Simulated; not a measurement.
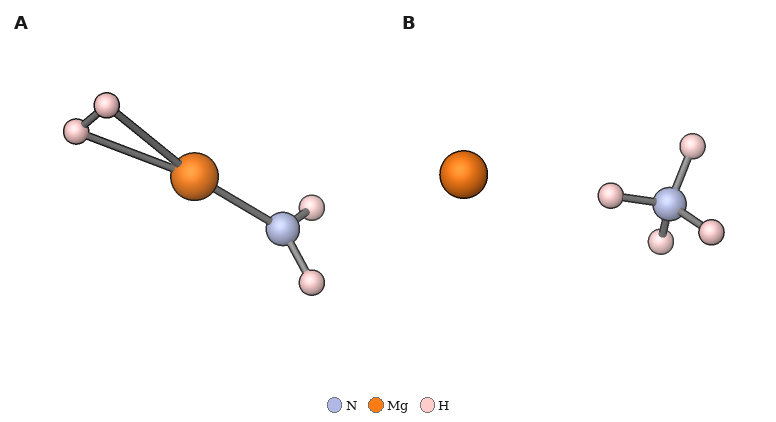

2 stationary structures of one formula. Charge +1, singlet. Geometries: PBE0-D4/def2-TZVP. Electronic energies: RHF-CCSD(T) (frozen core)/def2-TZVPP, without zero-point energy. No frequency run is at hand to confirm each as a minimum.

Question: Which is lowest in energy, and by how much?

Answer: B is lowest; A lies 0.864 eV above it.

Give E(B) − E(A) in eV at these levels too: B3LYP-D4/def2-TZVPP; PBE0-D4/def2-TZVP; PBE-D4/def2-TZVPP; ωB97M-V/def2-TZVPP; RHF-CCSD(T) (frozen core)/def2-TZVPP; PBE0-D4/def2-TZVPP; r2SCAN-D4/def2-TZVPP.

```json
{"level": "B3LYP-D4/def2-TZVPP", "E(B) − E(A) (eV)": "−1.011"}
{"level": "PBE0-D4/def2-TZVP", "E(B) − E(A) (eV)": "−1.082"}
{"level": "PBE-D4/def2-TZVPP", "E(B) − E(A) (eV)": "−1.082"}
{"level": "ωB97M-V/def2-TZVPP", "E(B) − E(A) (eV)": "−0.956"}
{"level": "RHF-CCSD(T) (frozen core)/def2-TZVPP", "E(B) − E(A) (eV)": "−0.864"}
{"level": "PBE0-D4/def2-TZVPP", "E(B) − E(A) (eV)": "−1.092"}
{"level": "r2SCAN-D4/def2-TZVPP", "E(B) − E(A) (eV)": "−0.738"}
```

Timing: 14 timed runs behind this (inputs of 6 atoms) took 0.8 to 19 s of wall time each (median 1.5 s), on 2 threads of Arm Neoverse V2. For example: PBE-D4/def2-TZVPP (2 runs), 0.8 to 0.85 s each; PBE0-D4/def2-TZVP (2 runs), 5.5 to 19 s each. This isn't a like-for-like benchmark. The hosts were shared, and the program was a development build.
